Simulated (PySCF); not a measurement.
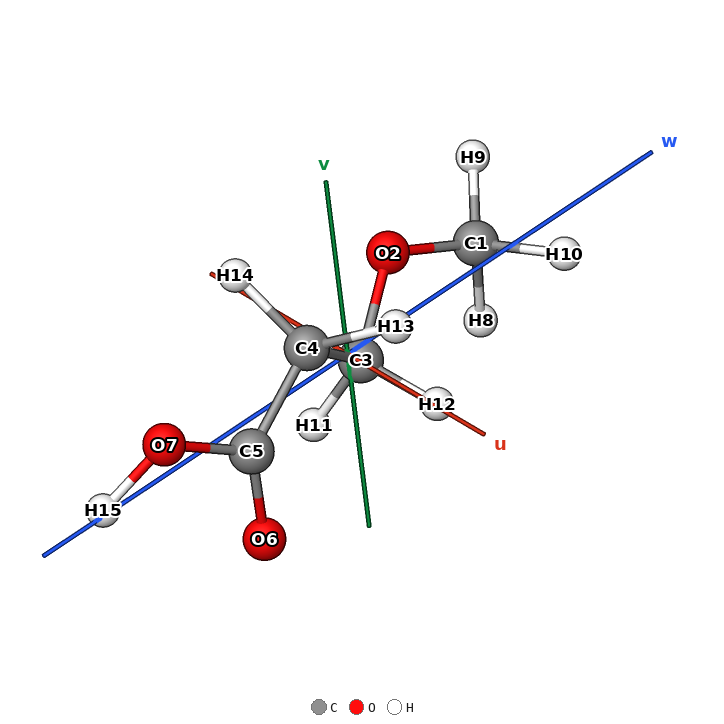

The lines u, v and w are the principal axes of the static dipole polarisability. Geometry: a distorted geometry made from a computed GFN2-xTB structure, not a minimum. Level of theory: ωB97X-D/def2-SVPD (PySCF 2.14.0).

Along which axis is the molecule most polarisable, and along which least?

Most along w (close to the long direction C1···O7), least along u.

Give the three principal values.

u 58.7, v 68.8, w 86.1 bohr³; mean 71.2, anisotropy 24.0 bohr³.

Cost: the TDDFT wB97X-D/def2-SVPD run behind this (15 atoms in its input) took 27 s on one thread (processor not recorded).
